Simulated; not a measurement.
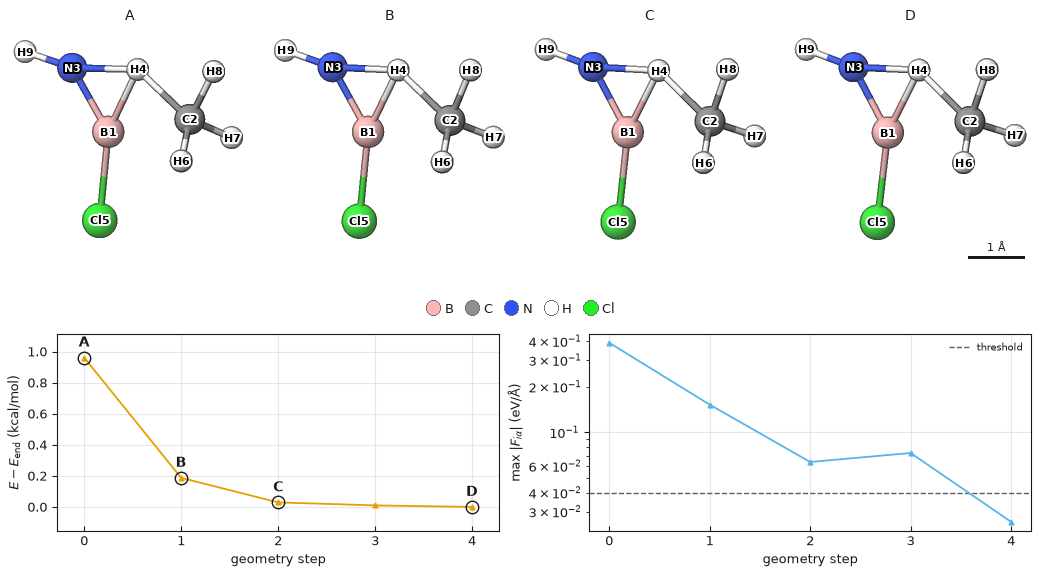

Frames of a constrained relaxation of CH₅BClN, marked on the history of the run. Style: ball-and-stick. Shown at a tilt.

The reaction that was planned forms C2–H4 and breaks B1–C2, N3–H4 (atoms numbered from 1 in input order).

Computed with RKS PBE0-D4/def2-SVP.

Input file:
```yaml
crystal:
  periodic: [false, false, false]
  atoms:
    - {symbol: B, position_ang: [-0.594500, -0.427600, -0.350500]}
    - {symbol: C, position_ang: [0.551900, 0.897600, 0.122200]}
    - {symbol: N, position_ang: [-0.265400, -1.499900, 0.369000]}
    - {symbol: H, position_ang: [0.512600, -0.354900, 0.593200]}
    - {symbol: Cl, position_ang: [-1.761000, 0.047600, -1.567800]}
    - {symbol: H, position_ang: [1.019900, 1.123600, -0.831400]}
    - {symbol: H, position_ang: [-0.164200, 1.672200, 0.380000]}
    - {symbol: H, position_ang: [1.346100, 0.971600, 0.876500]}
    - {symbol: H, position_ang: [-0.645500, -2.430300, 0.408900]}
basis:
  gaussian: {orbitals: def2-SVP}
hamiltonian: {xc: pbe0, dispersion: d4}
relax: {f_tol: 0.04, max_steps: 150, escape_saddle: false, constraints: [{distance: [1, 3]}, {distance: [0, 1]}, {distance: [2, 3]}]}
```

Command:
```bash
dft run in.yaml --threads 4 --pin off --events-out ev --progress --plain --max-ram 9574MiB
```

Question: Describe the path.

Answer: Over 4 geometry steps the energy falls by 0.96 kcal/mol. The largest force component left free by the constraints goes from 0.39 to 0.026 eV/Å. H8 moves most after the best rigid fit: 0.13 Å. Largest moves by element: H 0.13 Å, Cl 0.06 Å, C 0.04 Å, N 0.03 Å, B 0.02 Å. Near-neighbour distances that change, for instance: B1–Cl5 1.752 → 1.769 Å, C2–H8 1.098 → 1.113 Å, B1–H4 1.457 → 1.471 Å, C2–H6 1.086 → 1.098 Å. Among the angles between lasting bonds that change: H4–C2–H8 80.9° → 72.5°. From step 0 to 1: H8 moves most (0.07 Å), energy −0.77 kcal/mol. From step 1 to 2: H8 moves most (0.06 Å), energy −0.16 kcal/mol. From step 2 to 4: Cl5 moves most (0.02 Å), energy −0.03 kcal/mol.

| step | E − E(0), kcal/mol | largest force component, eV/Å |
| --- | --- | --- |
| 0 | 0.00 | 0.3913 |
| 1 | -0.77 | 0.1526 |
| 2 | -0.93 | 0.0638 |
| 3 | -0.95 | 0.0731 |
| 4 | -0.96 | 0.0256 |

The PBE0-D4/def2-SVP run behind this (9 atoms in its input) needed 6.5 s (wall time) on 4 threads of Arm Neoverse V1. The host was shared with other jobs. The program was a development build.
